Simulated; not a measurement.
**C2H4Si: interaction energy of a dimer with the counterpoise correction**

How strongly do two molecules of C2H4Si bind, and how much of that is basis error? A script is to give the interaction energy of a dimer with the counterpoise correction; the system is C2H4Si. SMILES: C#C[SiH3].

Computed with an electronic-structure code, driven from Python. Level of theory: PBE0+D3(BJ)/cc-pVDZ.

## 1. The structure

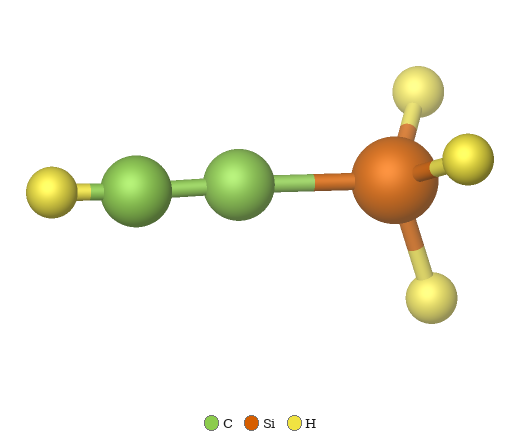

The structure that the script starts from, seen from a chosen angle (carbon green, silicon orange, hydrogen yellow).

No structure file is read: the coordinates are typed or built in the script.

## 2. Script

The input, dimer_c2h4si.py:

```python
# -*- coding: utf-8 -*-
"""Binding of a C2H4Si dimer at a trial geometry."""

import dft

FIRST = [
    ("C", (-0.5924, -1.9301, 0.1909)),
    ("C", (-0.269, -0.752, 0.0724)),
    ("Si", (0.2866, 1.0208, -0.1055)),
    ("H", (-0.9001, -2.8826, 0.2695)),
    ("H", (-0.0858, 1.5741, -1.4224)),
    ("H", (-0.2659, 1.8784, 0.9806)),
    ("H", (1.8263, 1.0914, 0.0144)),
]
SECOND = [
    ("C", (-4.5487, 2.4907, -0.5749)),
    ("C", (-4.2497, 1.3402, -0.2694)),
    ("Si", (-3.8421, -0.4313, 0.1536)),
    ("H", (-4.75, 3.4461, -0.8091)),
    ("H", (-2.4856, -0.7966, -0.2999)),
    ("H", (-3.9758, -0.6889, 1.6151)),
    ("H", (-4.8429, -1.3724, -0.5554)),
]

def energy(atoms, ghosts=()):
    molecule = dft.Crystal.molecule()
    for symbol, xyz in atoms:
        molecule = molecule.atom(symbol, xyz)
    calc = (
        molecule.calculation()
        .basis(gaussian="cc-pVDZ")
        .functional("pbe0", dispersion="d3bj")
    )
    deck = calc.input()
    if ghosts:
        deck = deck.set(dft.key.basis.gaussian.ghost_atoms, [{"symbol": s, "position_ang": list(xyz)} for s, xyz in ghosts])
    return dft.Session.from_dict(deck).plan().execute().report["free_energy_ev"]

# monomers in their own basis and in the basis of the dimer
both = energy(FIRST + SECOND)
alone = energy(FIRST) + energy(SECOND)
ghosted = energy(FIRST, SECOND) + energy(SECOND, FIRST)
print(f"dimer {both:.6f} eV")
print(f"interaction, uncorrected   {96.485332 * (both - alone):8.3f} kJ/mol")
print(f"interaction, counterpoise  {96.485332 * (both - ghosted):8.3f} kJ/mol")
print(f"basis-set superposition    {96.485332 * (alone - ghosted):8.3f} kJ/mol")
```

## 3. Running it

Started as:

```sh
python dimer_c2h4si.py
```

Log:

```text
dimer -20016.864350 eV
interaction, uncorrected     16.546 kJ/mol
interaction, counterpoise    18.663 kJ/mol
basis-set superposition       2.117 kJ/mol
```

Run time: 27 s. Hardware: 1 thread of Arm Neoverse N1, shared host; peak memory 0.34 GiB.

## 4. What each run gave

The 5 runs, in the order started:

| run | system | ghost atoms | energy (eV) | SCF cycles | CPU time (s) |
| --- | --- | --- | --- | --- | --- |
| 1 | C4H8Si2 | not set | -20016.8644 | 17 | 10 |
| 2 | C2H4Si | not set | -10008.5178 | 14 | 2 |
| 3 | C2H4Si | not set | -10008.5180 | 14 | 2 |
| 4 | C2H4Si | a list of 7 | -10008.5329 | 14 | 5.7 |
| 5 | C2H4Si | a list of 7 | -10008.5249 | 14 | 6.2 |

Totals carry meaning only in balanced differences at one level of theory.

## 5. What came out

| quantity | value |
| --- | --- |
| interaction energy, uncorrected | 16.546 kJ/mol |
| interaction energy, counterpoise | 18.663 kJ/mol |
| runs compared | 5 |

What this shows: The pair is unbound at this geometry and level. Uncorrected it is 16.546 kJ/mol, with the counterpoise correction 18.663 kJ/mol; the difference, 2.12 kJ/mol, is the superposition error. The pose is repulsive. The dimer is a generated trial pose of unrelaxed monomers, not a minimum, so the figure is no binding energy, and the basis set is small.
